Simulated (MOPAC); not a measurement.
ZnHCl: geometry relaxation

ZnHCl, SMILES [Cl][ZnH], computed with PM3, closed shell (MOPAC 23.2.5).

The atoms were displaced at random from an optimised geometry.

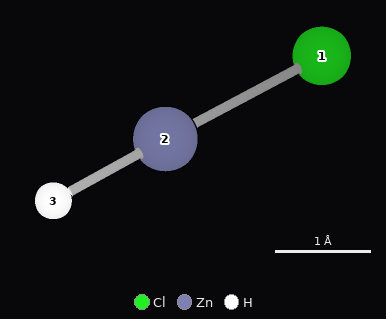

**Figure 1.** The starting structure (ball-and-stick view, seen at an oblique angle; atoms are numbered from 1 in the order of the input). Sticks mark near contacts.

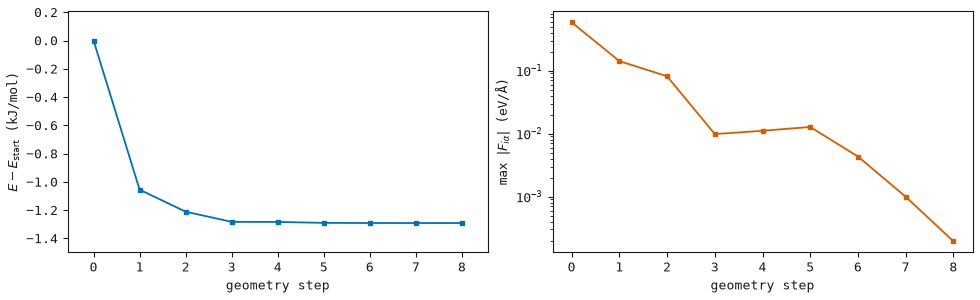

**Figure 2.** Progress of the relaxation, step by step (steps are counted from 0).

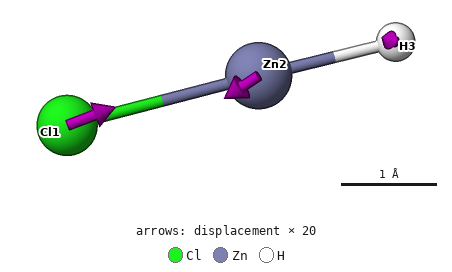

**Figure 3.** The starting structure with the displacements as pink arrows, magnified 20 times (ball-and-stick view, seen at a tilt). The two geometries are laid on each other by the best rigid fit. The energy falls by 1.29 kJ/mol in 8 geometry steps. The largest force component goes from 0.58 to 0.00019 eV/Å. Cl1 moves most after the best rigid fit: 0.028 Å. Largest moves by element: Cl 0.028 Å, Zn 0.023 Å, H 0.011 Å. Distances before and after: Cl1–Zn2 2.112 → 2.065 Å, Zn2–H3 1.512 → 1.523 Å. (Atoms are counted from 1 in the order of the input.)

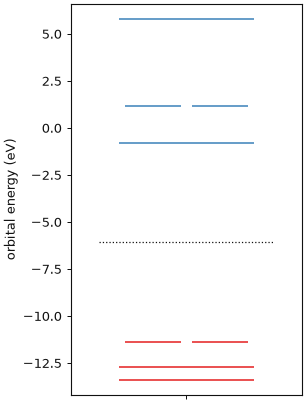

**Figure 4.** Orbital energies near the frontier; the dotted line parts filled from empty levels, and levels within 0.02 eV of each other stand side by side. Highest filled −11.37 eV, lowest empty −0.77 eV, 10.60 eV apart.

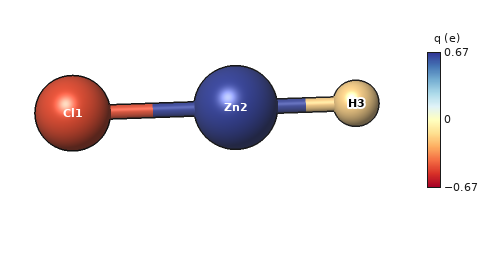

**Figure 5.** Mulliken charges, as the colour of each atom (ball-and-stick view, seen at a tilt; atoms are numbered from 1 in the order of the input). By element: Cl −0.46, Zn +0.64 and H −0.17 e.

The input that produced these results follows, with the program's output.

Input (input.mop):
```
PM3 GRADIENTS CYCLES=300 GNORM=0.01 DISP MULLIK THREADS=1 AUX(PRECISION=6)
job ClHZn
[Cl][ZnH]
Cl     1.636975    -0.587102     0.809546
Zn    -0.172962     0.043541    -0.077922
H     -1.455255     0.489517    -0.742516
```

Run as:
```bash
mopac input.mop
```

Output:
```
MOPAC v23.2.5
PM3 CALCULATION RESULTS

 *  PM3        - The PM3 Hamiltonian to be used
 *  THREADS=1  - MULTI-THREADING NOT USED
 *  CYCLES=    - DO A MAXIMUM OF 300 STEPS
 *  GNORM      - EXIT WHEN GRADIENT NORM DROPS BELOW 0.010
 *  AUX        - OUTPUT AUXILIARY INFORMATION
 *  GRADIENTS  - ALL GRADIENTS TO BE PRINTED
 *  DISP       - PRINT DISPERSION AND HYDROGEN BOND ENERGIES
 *  MULLIK     - THE MULLIKEN ANALYSIS TO BE PERFORMED
PM3 GRADIENTS CYCLES=300 GNORM=0.01 DISP MULLIK THREADS=1 AUX(PRECISION=6)
 job ClHZn
 [Cl][ZnH]
   ATOM   CHEMICAL          X               Y               Z
  NUMBER   SYMBOL      (ANGSTROMS)     (ANGSTROMS)     (ANGSTROMS)

     1      Cl          1.63697500  *  -0.58710200  *   0.80954600  *
     2      Zn         -0.17296200  *   0.04354100  *  -0.07792200  *
     3       H         -1.45525500  *   0.48951700  *  -0.74251600  *

          CARTESIAN COORDINATES

    NO.       ATOM           X           Y           Z

     1        Cl          1.6370     -0.5871      0.8095
     2        Zn         -0.1730      0.0435     -0.0779
     3         H         -1.4553      0.4895     -0.7425

           Empirical Formula: H Cl Zn  =     3 atoms

      MOLECULAR POINT GROUP   :   C2v

      RHF CALCULATION, NO. OF DOUBLY OCCUPIED LEVELS = 5

          Geometry optimization using EF

          DIAGONAL MATRIX USED AS START HESSIAN

 CYCLE:     1 TIME:   0.008 TIME LEFT:  2.00D  GRAD.:    19.956 HEAT: -6.922671
 CYCLE:     2 TIME:   0.000 TIME LEFT:  2.00D  GRAD.:     5.424 HEAT: -7.174822
 CYCLE:     3 TIME:   0.000 TIME LEFT:  2.00D  GRAD.:     3.043 HEAT: -7.212056
 CYCLE:     4 TIME:   0.000 TIME LEFT:  2.00D  GRAD.:     0.413 HEAT: -7.229221
 CYCLE:     5 TIME:   0.000 TIME LEFT:  2.00D  GRAD.:     0.432 HEAT: -7.229392
 CYCLE:     6 TIME:   0.000 TIME LEFT:  2.00D  GRAD.:     0.425 HEAT: -7.230931
 CYCLE:     7 TIME:   0.000 TIME LEFT:  2.00D  GRAD.:     0.159 HEAT: -7.231195
 CYCLE:     8 TIME:   0.000 TIME LEFT:  2.00D  GRAD.:     0.032 HEAT: -7.231211
 CYCLE:     9 TIME:   0.000 TIME LEFT:  2.00D  GRAD.:     0.008 HEAT: -7.231214

     GRADIENT =  0.00814 IS LESS THAN CUTOFF =  0.01000

 -------------------------------------------------------------------------------
 PM3 GRADIENTS CYCLES=300 GNORM=0.01 DISP MULLIK THREADS=1 AUX(PRECISION=6)
 job ClHZn
 [Cl][ZnH]

     GEOMETRY OPTIMISED USING EIGENVECTOR FOLLOWING (EF).
     SCF FIELD WAS ACHIEVED

                              PM3 CALCULATION

          FINAL HEAT OF FORMATION =         -7.23121 KCAL/MOL =     -30.25540 KJ/MOL

          TOTAL ENERGY            =      -8321.10317 KCAL/MOL = ELECTRONIC ENERGY + CORE-CORE REPULSION
          ENERGY OF ATOMS         =       8313.87195 KCAL/MOL
                              SUM =         -7.23121 KCAL/MOL
          DISPERSION ENERGY       =          0.00000 KCAL/MOL
                              SUM =         -7.23121 KCAL/MOL = FINAL HEAT OF FORMATION

          TOTAL ENERGY            =       -360.83719 EV
          ELECTRONIC ENERGY       =       -494.01024 EV
          CORE-CORE REPULSION     =        133.17306 EV
          COSMO AREA              =         75.59 SQUARE ANGSTROMS
          COSMO VOLUME            =         54.25 CUBIC ANGSTROMS

          GRADIENT NORM           =          0.00814          =       0.00470 PER ATOM
          IONIZATION POTENTIAL    =         11.373404 EV
          HOMO LUMO ENERGIES (EV) =        -11.373 -0.774
          NO. OF FILLED LEVELS    =          5
          MOLECULAR WEIGHT        =        101.8409         POINT GROUP:  C*v

          MOLECULAR DIMENSIONS (Angstroms)

            Atom       Atom       Distance
            H     3   Cl     1     3.58837
           Zn     2   Cl     1     0.00014
           Cl     1    H     3     0.00000

          SCF CALCULATIONS        =         10

          WALL-CLOCK TIME         =      0.016 SECONDS
          COMPUTATION TIME        =      0.017 SECONDS

       FINAL  POINT  AND  DERIVATIVES

   PARAMETER     ATOM    TYPE            VALUE        GRADIENT
      1          1 Cl    CARTESIAN X     1.612261     -0.003093  KCAL/ANGSTROM
      2          1 Cl    CARTESIAN Y    -0.578420     -0.004492  KCAL/ANGSTROM
      3          1 Cl    CARTESIAN Z     0.800507      0.002383  KCAL/ANGSTROM
      4          2 Zn    CARTESIAN X    -0.154474      0.002066  KCAL/ANGSTROM
      5          2 Zn    CARTESIAN Y     0.036978      0.000073  KCAL/ANGSTROM
      6          2 Zn    CARTESIAN Z    -0.074177     -0.002449  KCAL/ANGSTROM
      7          3  H    CARTESIAN X    -1.457577      0.001027  KCAL/ANGSTROM
      8          3  H    CARTESIAN Y     0.490887      0.004419  KCAL/ANGSTROM
      9          3  H    CARTESIAN Z    -0.719065      0.000067  KCAL/ANGSTROM

   ATOM   CHEMICAL          X               Y               Z
  NUMBER   SYMBOL      (ANGSTROMS)     (ANGSTROMS)     (ANGSTROMS)

     1      Cl          1.61226056  *  -0.57842039  *   0.80050660  *
     2      Zn         -0.15447440  *   0.03697788  *  -0.07417724  *
     3       H         -1.45757695  *   0.49088722  *  -0.71906498  *

                             CARTESIAN COORDINATES

   1   Cl        1.612260557    -0.578420392     0.800506597
   2   Zn       -0.154474396     0.036977879    -0.074177242
   3    H       -1.457576951     0.490887216    -0.719064977

           Empirical Formula: H Cl Zn  =     3 atoms

      MOLECULAR POINT GROUP   :   C*v

                  EIGENVALUES
 -55.57096 -13.38767 -12.70598 -11.37340 -11.37340  -0.77386   1.14539   1.14539
   5.80628

              NET ATOMIC CHARGES AND DIPOLE CONTRIBUTIONS

  ATOM NO.   TYPE          CHARGE      No. of ELECS.   s-Pop       p-Pop
    1         Cl          -0.206307        7.2063     1.95650     5.24980
    2         Zn           0.296169        1.7038     0.92658     0.77725
    3          H          -0.089862        1.0899     1.08986
 DIPOLE           X         Y         Z       TOTAL
 POINT-CHG.    -1.188     0.414    -0.588     1.389
 HYBRID         0.526    -0.183     0.260     0.615
 SUM           -0.662     0.230    -0.328     0.774

          ATOMIC ORBITAL ELECTRON POPULATIONS

     Atom    s        px        py        pz
    1 Cl   1.95650   1.58512   1.85108   1.81360
    2 Zn   0.92658   0.43472   0.15133   0.19120
    3  H   1.08986

           MULLIKEN POPULATION ANALYSIS

        MULLIKEN POPULATIONS AND CHARGES

      NO.  ATOM   POPULATION      CHARGE
        1   Cl     7.463974     -0.463974
        2   Zn     1.361327      0.638673
        3    H     1.174699     -0.174699

 *                    *
 * JOB ENDED NORMALLY *
 *                    *

 TOTAL JOB TIME:             0.02 SECONDS

 == MOPAC DONE ==
```

Trajectory as extended XYZ (Å, eV, eV/Å), 9 frames, from step=0 to step=8:
```
3
Properties=species:S:1:pos:R:3:forces:R:3 step=0 energy=-0.30019
Cl    1.6370   -0.5871    0.8095   -0.4466   0.1560  -0.2111
Zn   -0.1730    0.0435   -0.0779    0.5839  -0.2038   0.2709
H    -1.4553    0.4895   -0.7425   -0.1372   0.0478  -0.0598
3
Properties=species:S:1:pos:R:3:forces:R:3 step=1 energy=-0.31113
Cl    1.6214   -0.5817    0.8005   -0.1345   0.0474  -0.0534
Zn   -0.1611    0.0395   -0.0696   -0.0069   0.0016  -0.0376
H    -1.4586    0.4904   -0.7559    0.1414  -0.0490   0.0910
3
Properties=species:S:1:pos:R:3:forces:R:3 step=2 energy=-0.31274
Cl    1.6173   -0.5802    0.7994   -0.0677   0.0240  -0.0241
Zn   -0.1585    0.0385   -0.0700   -0.0136   0.0041  -0.0314
H    -1.4551    0.4894   -0.7465    0.0813  -0.0282   0.0556
3
Properties=species:S:1:pos:R:3:forces:R:3 step=3 energy=-0.31349
Cl    1.6128   -0.5787    0.7986    0.0020  -0.0003   0.0062
Zn   -0.1557    0.0375   -0.0710    0.0078  -0.0031  -0.0094
H    -1.4506    0.4881   -0.7332   -0.0098   0.0034   0.0032
3
Properties=species:S:1:pos:R:3:forces:R:3 step=4 energy=-0.31350
Cl    1.6128   -0.5786    0.7987    0.0015  -0.0001   0.0061
Zn   -0.1557    0.0375   -0.0712    0.0096  -0.0037  -0.0081
H    -1.4509    0.4882   -0.7324   -0.0111   0.0038   0.0020
3
Properties=species:S:1:pos:R:3:forces:R:3 step=5 energy=-0.31356
Cl    1.6125   -0.5785    0.8000   -0.0016   0.0008   0.0004
Zn   -0.1550    0.0372   -0.0733    0.0127  -0.0046   0.0026
H    -1.4551    0.4899   -0.7230   -0.0111   0.0037  -0.0031
3
Properties=species:S:1:pos:R:3:forces:R:3 step=6 energy=-0.31357
Cl    1.6123   -0.5784    0.8005   -0.0003   0.0003  -0.0005
Zn   -0.1545    0.0370   -0.0742    0.0043  -0.0015   0.0023
H    -1.4573    0.4908   -0.7190   -0.0040   0.0012  -0.0018
3
Properties=species:S:1:pos:R:3:forces:R:3 step=7 energy=-0.31357
Cl    1.6122   -0.5784    0.8006    0.0003   0.0001  -0.0002
Zn   -0.1544    0.0370   -0.0743   -0.0010   0.0003   0.0000
H    -1.4578    0.4910   -0.7187    0.0007  -0.0004   0.0002
3
Properties=species:S:1:pos:R:3:forces:R:3 step=8 energy=-0.31357
Cl    1.6123   -0.5784    0.8005    0.0001   0.0002  -0.0001
Zn   -0.1545    0.0370   -0.0742   -0.0001   0.0000   0.0001
H    -1.4576    0.4909   -0.7191    0.0000  -0.0002   0.0000
```

Key numbers:

```tsv
quantity	value
outcome	converged
total energy	−13.260522 hartree
dispersion energy	0.000000 hartree
heat of formation	−7.23 kcal/mol
basis functions	9
largest force	0.000 eV/Å
HOMO	−11.37 eV
LUMO	−0.77 eV
dipole moment	0.77 D
hardware	1 thread of Arm Neoverse N1, 98 GiB of memory available, shared host
peak memory	0.072 GiB
```

Notes:

MOPAC's energies along a path are heats of formation.
